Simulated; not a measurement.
**C7H7Cl3Ti: a changed input and its effect**

System: C7H7Cl3Ti (Ti(C5H4vinyl)Cl3).
Method of run A: RKS PBE-D4/def2-SVP.

The geometry comes from this level: PBE-D4/def2-SVP. Text and figures count atoms from 1; the logs count them from 0 in places.

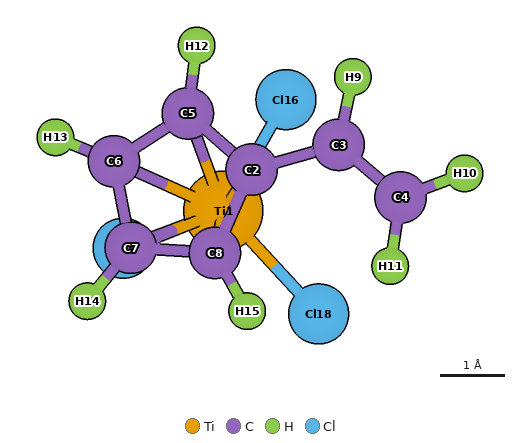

**Figure 1.** The structure as given in the input (ball-and-stick view, seen at a tilt; atoms are numbered from 1 in the order of the input). Sticks mark near contacts.

Input file, run A:
```yaml
crystal:
  periodic: [false, false, false]
  atoms:
    - {symbol: Ti, position_ang: [-0.254792, 0.752810, -1.393275]}
    - {symbol: C, position_ang: [0.337942, -0.254653, 0.667477]}
    - {symbol: C, position_ang: [1.127422, -1.483082, 0.607036]}
    - {symbol: C, position_ang: [0.629908, -2.737087, 0.546606]}
    - {symbol: C, position_ang: [0.883649, 1.074556, 0.658802]}
    - {symbol: C, position_ang: [-0.186497, 2.005430, 0.617185]}
    - {symbol: C, position_ang: [-1.410408, 1.266990, 0.608668]}
    - {symbol: C, position_ang: [-1.092600, -0.116030, 0.640176]}
    - {symbol: H, position_ang: [2.220766, -1.335225, 0.602813]}
    - {symbol: H, position_ang: [1.300088, -3.608184, 0.501760]}
    - {symbol: H, position_ang: [-0.452995, -2.939298, 0.521602]}
    - {symbol: H, position_ang: [1.952532, 1.316072, 0.635303]}
    - {symbol: H, position_ang: [-0.095009, 3.095770, 0.549752]}
    - {symbol: H, position_ang: [-2.416809, 1.695498, 0.531216]}
    - {symbol: H, position_ang: [-1.816254, -0.937355, 0.607076]}
    - {symbol: Cl, position_ang: [1.786272, 0.693492, -2.265689]}
    - {symbol: Cl, position_ang: [-1.221152, 2.505490, -2.348019]}
    - {symbol: Cl, position_ang: [-1.292043, -0.995192, -2.288487]}
basis:
  gaussian: {orbitals: def2-SVP, initial_orbitals: start.molden}
hamiltonian: {xc: pbe, dispersion: d4}
scf: {omitted_lower_state_checks: [starts]}
output: {orbitals: {seedname: orbitals}}
```

Launched with:
```bash
dft run in.yaml --threads 4 --pin off --events-out ev --progress --plain --max-ram 6963MiB
```

Hardware: 4 threads of Arm Neoverse V1, 23 GiB of memory available, shared host.

Output (run A):
```
Functional definition: PBE
  parameter kappa = 0.804
  parameter beta = 0.06672455060314922
  exchange = pbe_x(kappa = kappa, mu = beta*pi^2/3)
  correlation = pbe_c(beta = beta)
these checks for a lower state are left out or cut short: starts
2477 factors; their error is unknown
mean field evaluation 1: about -68011.1559 eV, gradient 1.4e1 eV
mean field evaluation 2: about -68011.7122 eV, gradient 8.3e-1 eV
mean field evaluation 4: about -68011.5750 eV, gradient 3.8e-1 eV
mean field evaluation 8: about -68011.5753 eV, gradient 1.9e-5 eV
mean field -68011.57530365 eV, -2499.3792925076 hartree, gradient 1.9e-5 eV, S^2 0.000000; 0 other end points of the search recorded, 0 dependent functions left out
reference -68011.57539836 eV, -2499.3792959883 hartree; 61, 61 occupied and 157, 157 virtual orbitals, 2477 factors
Total energy: -68012.30568079 eV, -2499.4061333726 hartree
Checks for a lower state left out: starts
```

For run B the input was changed thus:
```diff
-hamiltonian: {xc: pbe, dispersion: d4}
+correlation: {method: mp2}
```

What does this change do to the results?

The total energies belong to different models, so their difference says nothing on which is more stable or more accurate. The HOMO goes from −6.10 to −9.25 eV. The LUMO goes from −3.65 to 0.90 eV. On the same kind of shared host run B took about 1.5 times as long.

Output (run B):
```
Functional definition: HF
  exchange = exact_x
  correlation = 0
these checks for a lower state are left out or cut short: starts
2209 factors; integrals over basis functions are off by at most 1.6e-3 eV
mean field evaluation 1: about -67903.2903 eV, gradient 3.3e1 eV
mean field evaluation 2: about -67905.1073 eV, gradient 2.1e0 eV
mean field evaluation 4: about -67905.5006 eV, gradient 1.0e0 eV
mean field evaluation 8: about -67905.5037 eV, gradient 1.0e-4 eV
mean field -67905.50369431 eV, -2495.4812327624 hartree, gradient 2.2e-6 eV, S^2 0.000000; 0 other end points of the search recorded, 0 dependent functions left out; unrestricted orbitals would lower it
27 core orbitals not correlated: weight in the atoms' cores, before any rotation towards them, 1.000 or more for the frozen orbitals, at most 0.000 for the correlated occupied ones
reference -67905.50369431 eV, -2495.4812327624 hartree; 34, 34 occupied and 157, 157 virtual orbitals, 2209 factors
second order -45.76718311 eV of doubles, -0.00000000 eV of singles
Total energy: -67951.27087742 eV, -2497.1631457195 hartree
Checks for a lower state left out: starts
```

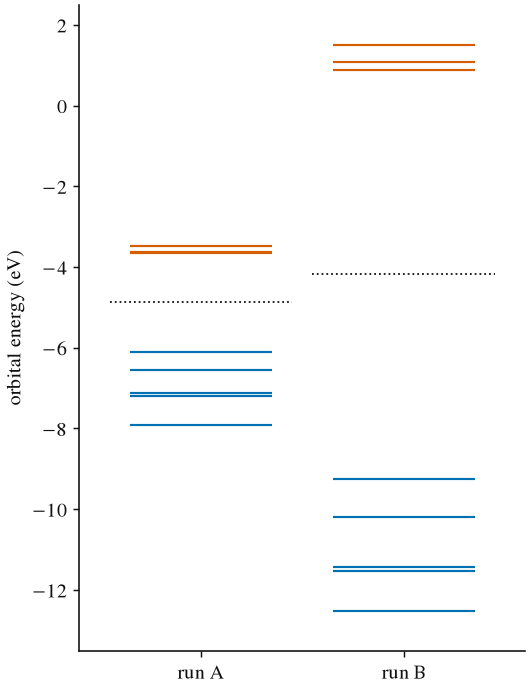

**Figure 2.** The five highest filled and three lowest empty orbital energies of the two runs; the dotted lines part filled from empty levels. The HOMO–LUMO gap is 2.45 eV in run A and 10.15 eV in run B.

The two runs side by side:

| quantity | run A | run B |
| --- | --- | --- |
| outcome | converged | converged |
| total energy (hartree) | −2499.406133 | −2497.163146 |
| HOMO (eV) | −6.10 | −9.25 |
| LUMO (eV) | −3.65 | 0.90 |
| basis functions | 218 | – |
| wall time (shared host) | 6.5 s | 9.5 s |
